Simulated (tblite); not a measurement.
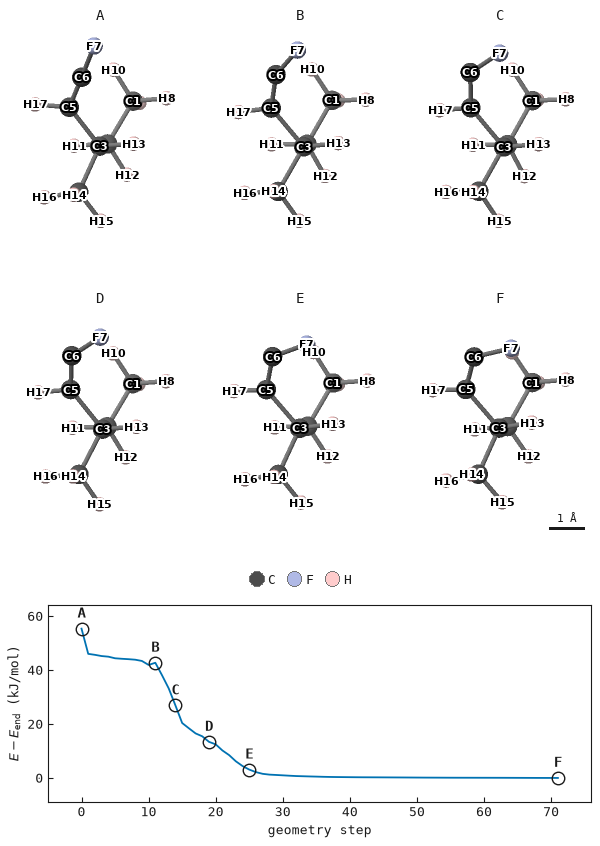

Frames of a relaxation of C$_{6}$H$_{10}$F (multiplicity 2), marked on the history of the run. The picture is a ball-and-stick view, seen from a free direction.

These are results of GFN2-xTB geometry optimisation, gas phase in tblite, not measurements. 

Q: What happens along the run?

A: Over 71 geometry steps the energy falls by 55.3 kJ/mol. The atom that moves furthest after the best rigid fit is the F atom (0.81 Å). By element the largest moves are F 0.81 Å, C 0.27 Å, H 0.19 Å. Among the contacts that change: C–H 1.118 → 1.088 Å, C–C 1.505 → 1.527 Å, C–F 1.349 → 1.327 Å, C–C 1.552 → 1.530 Å. Among the angles between lasting bonds that change: C–C–F 179.5° → 131.2°, C–C–H 118.0° → 115.4°, C–C–H 106.9° → 109.3°. The run took 0.33 s on 1 thread of Arm Neoverse V2 (shared host). From step 0 to 11: an H atom moves most (0.32 Å), energy −12.7 kJ/mol. From step 11 to 14: a C atom moves most (0.18 Å), energy −15.8 kJ/mol. From step 14 to 19: an H atom moves most (0.07 Å), energy −13.5 kJ/mol. From step 19 to 25: the F atom moves most (0.29 Å), energy −10.3 kJ/mol. From step 25 to 71: the F atom moves most (0.20 Å), energy −3.09 kJ/mol.

| step | E − E(0), kJ/mol |
| --- | --- |
| 0 | 0.00 |
| 1 | -9.35 |
| 2 | -9.71 |
| 3 | -10.16 |
| 4 | -10.39 |
| 5 | -10.99 |
| 6 | -11.17 |
| 7 | -11.32 |
| 8 | -11.51 |
| 9 | -11.98 |
| 10 | -13.46 |
| 13 | -22.18 |
| 16 | -36.94 |
| 20 | -42.89 |
| 23 | -49.17 |
| 26 | -53.19 |
| 29 | -54.24 |
| 32 | -54.65 |
| 36 | -54.92 |
| 39 | -55.04 |
| 42 | -55.10 |
| 45 | -55.14 |
| 49 | -55.19 |
| 52 | -55.23 |
| 55 | -55.26 |
| 58 | -55.27 |
| 61 | -55.28 |
| 65 | -55.31 |
| 68 | -55.34 |
| 71 | -55.35 |
